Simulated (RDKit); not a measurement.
**C6H10 (methylenecyclopentane) at 3 levels**

Wanted: a comparison of 3 runs (MMFF94, UFF, extended Hückel) of C6H10 (methylenecyclopentane). The job is set up through a Python script.

The results are computed with RDKit 2026.09.1.

1 further run of the same task is left out (set aside as unsound or not needed).

### 1 The molecule

C6H10: 16 atoms, total charge 0, spin state singlet. As SMILES, `C=C1CCCC1`. The coordinates come from a GFN2-xTB relaxation. This is one conformer, not always the lowest.

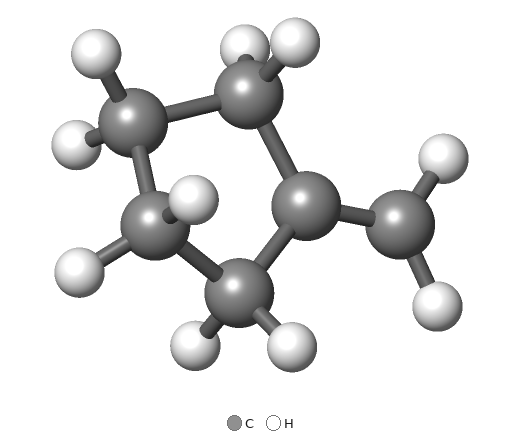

Viewed from a chosen angle; carbon grey, hydrogen white.

### 2 A single-point energy at MMFF94 (run 1)

Input file mol.sdf:

```

     RDKit          3D

 16 16  0  0  0  0  0  0  0  0999 V2000
   -0.3714   -1.1417    1.9079 C   0  0  0  0  0  0  0  0  0  0  0  0
   -0.1526   -0.4716    0.7912 C   0  0  0  0  0  0  0  0  0  0  0  0
    1.1111   -0.5198   -0.0274 C   0  0  0  0  0  0  0  0  0  0  0  0
    0.7372    0.1557   -1.3476 C   0  0  0  0  0  0  0  0  0  0  0  0
   -0.2971    1.1987   -0.9277 C   0  0  0  0  0  0  0  0  0  0  0  0
   -1.1274    0.4658    0.1272 C   0  0  0  0  0  0  0  0  0  0  0  0
    0.3646   -1.8089    2.3234 H   0  0  0  0  0  0  0  0  0  0  0  0
   -1.2964   -1.0510    2.4518 H   0  0  0  0  0  0  0  0  0  0  0  0
    1.4781   -1.5378   -0.1583 H   0  0  0  0  0  0  0  0  0  0  0  0
    1.8915    0.0531    0.4816 H   0  0  0  0  0  0  0  0  0  0  0  0
    0.2758   -0.5714   -2.0188 H   0  0  0  0  0  0  0  0  0  0  0  0
    1.5962    0.5944   -1.8540 H   0  0  0  0  0  0  0  0  0  0  0  0
    0.2065    2.0552   -0.4743 H   0  0  0  0  0  0  0  0  0  0  0  0
   -0.8983    1.5559   -1.7631 H   0  0  0  0  0  0  0  0  0  0  0  0
   -1.9181   -0.1175   -0.3528 H   0  0  0  0  0  0  0  0  0  0  0  0
   -1.5997    1.1408    0.8409 H   0  0  0  0  0  0  0  0  0  0  0  0
  2  1  2  0
  3  2  1  0
  4  3  1  0
  5  4  1  0
  6  5  1  0
  6  2  1  0
  7  1  1  0
  8  1  1  0
  9  3  1  0
 10  3  1  0
 11  4  1  0
 12  4  1  0
 13  5  1  0
 14  5  1  0
 15  6  1  0
 16  6  1  0
M  END
$$$$
```

Input file ff.py:

```python
import json
import numpy as np
from rdkit import Chem
from rdkit.Chem import AllChem

molecule = Chem.MolFromMolFile("mol.sdf", removeHs=False)
symbols = [a.GetSymbol() for a in molecule.GetAtoms()]
start = molecule.GetConformer().GetPositions().copy()

props = AllChem.MMFFGetMoleculeProperties(molecule, mmffVariant="MMFF94")
ff = AllChem.MMFFGetMoleculeForceField(molecule, props)
e = ff.CalcEnergy()
g = np.array(ff.CalcGrad()).reshape(-1, 3)
print(f"MMFF94 energy {e:.5f} kcal/mol, gradient norm {np.linalg.norm(g):.4f} kcal/mol/angstrom")
print("atom  type  charge   gradient")
for i, a in enumerate(symbols):
    print(f"{a:<2}{i + 1:<3} {props.GetMMFFAtomType(i):4d} {props.GetMMFFPartialCharge(i):8.4f}  " + " ".join(f"{c:9.4f}" for c in g[i]))
names = ["Bond", "Angle", "StretchBend", "Oop", "Torsion", "VdW", "Ele"]
terms = []
for name in names:
    for other in names:
        getattr(props, f"SetMMFF{other}Term")(other == name)
    terms.append(AllChem.MMFFGetMoleculeForceField(molecule, props).CalcEnergy())
    print(f"{name:<12} {terms[-1]:11.5f} kcal/mol")
json.dump(dict(symbols=symbols, start=start.tolist(), energy=e, gradient=g.tolist(), charges_other=[props.GetMMFFPartialCharge(i) for i in range(len(symbols))], atom_types=[str(props.GetMMFFAtomType(i)) for i in range(len(symbols))], energy_term_names=names, energy_terms=terms), open("results.json", "w"))
```

The run is started by

```bash
$ python ff.py
```

What it wrote:

```text
MMFF94 energy 11.28445 kcal/mol, gradient norm 43.5887 kcal/mol/angstrom
atom  type  charge   gradient
C 1      2  -0.3000     3.1754    9.5614  -15.7596
C 2      2  -0.2764    -5.5092  -17.1074   28.2508
C 3      1   0.1382    -2.5944    0.9048   -4.0790
C 4      1   0.0000     5.3452    0.9935   -7.6540
C 5      1   0.0000    -2.9144    6.8714   -5.7571
C 6      1   0.1382     3.7271    2.5086   -1.8514
H 7      5   0.1500    -5.8167    3.2635   -1.9946
H 8      5   0.1500     6.5194   -0.8456   -2.0876
H 9      5   0.0000     0.1136    2.7143    4.1448
H 10     5   0.0000    -0.9186   -2.5519   -0.0602
H 11     5   0.0000     0.8261    2.2749    2.8308
H 12     5   0.0000    -2.4688   -1.4642    0.7127
H 13     5   0.0000    -1.0730   -3.2303   -0.8381
H 14     5   0.0000     1.8756   -0.2962    2.2008
H 15     5   0.0000     0.5145    1.2588    2.5395
H 16     5   0.0000    -0.8018   -4.8556   -0.5977
Bond             0.91159 kcal/mol
Angle            4.91053 kcal/mol
StretchBend     -0.57021 kcal/mol
Oop              0.00000 kcal/mol
Torsion         -4.31725 kcal/mol
VdW              3.79190 kcal/mol
Ele              6.55789 kcal/mol
```

Run time: 0.16 s. Hardware: 1 thread of Arm Neoverse V2, shared host.

### 3 A single-point energy at UFF (run 2)

Input file mol.xyz:

```xyz
16

C     -0.371390    -1.141700     1.907890
C     -0.152570    -0.471560     0.791190
C      1.111050    -0.519810    -0.027350
C      0.737210     0.155680    -1.347590
C     -0.297060     1.198710    -0.927660
C     -1.127430     0.465850     0.127240
H      0.364650    -1.808920     2.323390
H     -1.296390    -1.051050     2.451790
H      1.478060    -1.537760    -0.158320
H      1.891460     0.053090     0.481570
H      0.275850    -0.571400    -2.018760
H      1.596230     0.594450    -1.854020
H      0.206470     2.055190    -0.474290
H     -0.898340     1.555910    -1.763130
H     -1.918140    -0.117500    -0.352850
H     -1.599660     1.140810     0.840920
```

Input file job.py:

```python
# UFF energy with RDKit
import json
import numpy as np
from rdkit import Chem
from rdkit.Chem import AllChem
from rdkit.Chem import rdDetermineBonds

molecule = Chem.MolFromXYZFile("mol.xyz")
rdDetermineBonds.DetermineBonds(molecule, charge=0)
print("perceived SMILES:", Chem.MolToSmiles(Chem.RemoveHs(molecule)))
symbols = [a.GetSymbol() for a in molecule.GetAtoms()]
start = molecule.GetConformer().GetPositions().copy()

ff = AllChem.UFFGetMoleculeForceField(molecule)
e = ff.CalcEnergy()
g = np.array(ff.CalcGrad()).reshape(-1, 3)
print(f"UFF energy {e:.5f} kcal/mol, gradient norm {np.linalg.norm(g):.4f} kcal/mol/angstrom")
json.dump(dict(symbols=symbols, start=start.tolist(), energy=e, gradient=g.tolist()), open("results.json", "w"))
```

The run is started by

```bash
$ python job.py
```

What it wrote:

```text
perceived SMILES: C=C1CCCC1
UFF energy 15.75653 kcal/mol, gradient norm 80.2864 kcal/mol/angstrom
```

It took 0.16 s on 1 thread of Arm Neoverse V2, shared host.

### 4 The charge distribution at extended Hückel (run 3)

mol.xyz is that of step 3.

Input file run.py:

```python
import json
import numpy as np
from rdkit import Chem
from rdkit.Chem import AllChem
from rdkit.Chem import rdDetermineBonds
from rdkit.Chem import rdEHTTools

m = Chem.MolFromXYZFile("mol.xyz")
symbols = [a.GetSymbol() for a in m.GetAtoms()]
start = m.GetConformer().GetPositions().copy()

ok, res = rdEHTTools.RunMol(m, keepOverlapAndHamiltonianMatrices=True)
if not ok:
    raise RuntimeError("the extended Hueckel run failed")
eps = np.array(res.GetOrbitalEnergies())
nel = res.numElectrons
homo = (nel + 1) // 2 - 1
print(f"{res.numOrbitals} orbitals, {nel} valence electrons, sum of one-electron energies {res.totalEnergy:.4f} eV")
for i in range(max(0, homo - 8), min(len(eps), homo + 6)):
    print(f"{i + 1:4d} {eps[i]:10.4f} eV", "(HOMO)" if i == homo else "(LUMO)" if i == homo + 1 else "")
q = np.array(res.GetAtomicCharges())
print("Mulliken charges:", " ".join(f"{a}{i + 1}={c:+.3f}" for i, (a, c) in enumerate(zip(symbols, q))))
op = res.GetReducedOverlapPopulationMatrix()
pairs = [(k, i, op[i * (i + 1) // 2 + k]) for i in range(len(symbols)) for k in range(i) if abs(op[i * (i + 1) // 2 + k]) > 0.1]
print("reduced overlap populations above 0.1")
for k, i, p in pairs:
    print(f"  {symbols[k]}{k + 1}-{symbols[i]}{i + 1} {p:7.3f}")
json.dump(dict(symbols=symbols, start=start.tolist(), energy=res.totalEnergy * 23.060548, homo=eps[homo], lumo=eps[homo + 1] if homo + 1 < len(eps) else None, orbital_energies=eps.round(4).tolist(), charges_mulliken=q.tolist(), bond_orders=[[k + 1, i + 1, round(p, 4)] for k, i, p in pairs], nel=nel), open("results.json", "w"))
```

The run is started by

```bash
$ python run.py
```

What it wrote:

```text
34 orbitals, 34 valence electrons, sum of one-electron energies -604.5230 eV
   9   -15.8000 eV
  10   -15.7088 eV
  11   -15.2324 eV
  12   -14.3100 eV
  13   -13.7531 eV
  14   -13.6422 eV
  15   -13.4681 eV
  16   -13.3564 eV
  17   -12.7387 eV (HOMO)
  18    -7.7464 eV (LUMO)
  19     0.7173 eV
  20     1.8998 eV
  21     2.2183 eV
  22     2.7659 eV
Mulliken charges: C1=-0.255 C2=+0.119 C3=-0.018 C4=-0.022 C5=-0.022 C6=-0.018 H7=+0.041 H8=+0.041 H9=+0.018 H10=+0.027 H11=+0.013 H12=+0.009 H13=+0.013 H14=+0.009 H15=+0.027 H16=+0.018
reduced overlap populations above 0.1
  C1-C2   1.321
  C2-C3   0.800
  C3-C4   0.752
  C4-C5   0.759
  C2-C6   0.800
  C5-C6   0.753
  C1-H7   0.794
  C1-H8   0.794
  C3-H9   0.793
  C3-H10   0.785
  C4-H11   0.798
  C4-H12   0.798
  C5-H13   0.798
  C5-H14   0.798
  C6-H15   0.785
  C6-H16   0.793
```

Wall time 0.16 s (1 thread of Arm Neoverse V2, shared host).

Atomic charges (e):

| atom | Mulliken |
| --- | --- |
| C1 | -0.255 |
| C2 | +0.119 |
| C3 | -0.018 |
| C4 | -0.022 |
| C5 | -0.022 |
| C6 | -0.018 |
| H7 | +0.041 |
| H8 | +0.041 |
| H9 | +0.018 |
| H10 | +0.027 |
| H11 | +0.013 |
| H12 | +0.009 |
| H13 | +0.013 |
| H14 | +0.009 |
| H15 | +0.027 |
| H16 | +0.018 |

### 5 All runs side by side

| run | level | task | energy (Eh) | largest force (eV/Å) | wall time |
| --- | --- | --- | --- | --- | --- |
| 1 | MMFF94 | energy | 0.017983 | 1.452 | 0.16 s |
| 2 | UFF | energy | 0.025110 | 2.291 | 0.16 s |
| 3 | extended Hückel | properties | -22.215808 | – | 0.16 s |

### 6 Outcome

| quantity | value |
| --- | --- |
| run 3: sum of orbital energies | -22.21581 Eh |
| run 3: HOMO energy | -12.74 eV |
| run 3: LUMO energy | -7.75 eV |
| run 3: HOMO–LUMO gap | 4.99 eV |

In words: Force-field and semi-empirical energies have zeros of their own, so their totals don't compare. All runs together took 0.48 s, the longest 0.16 s.
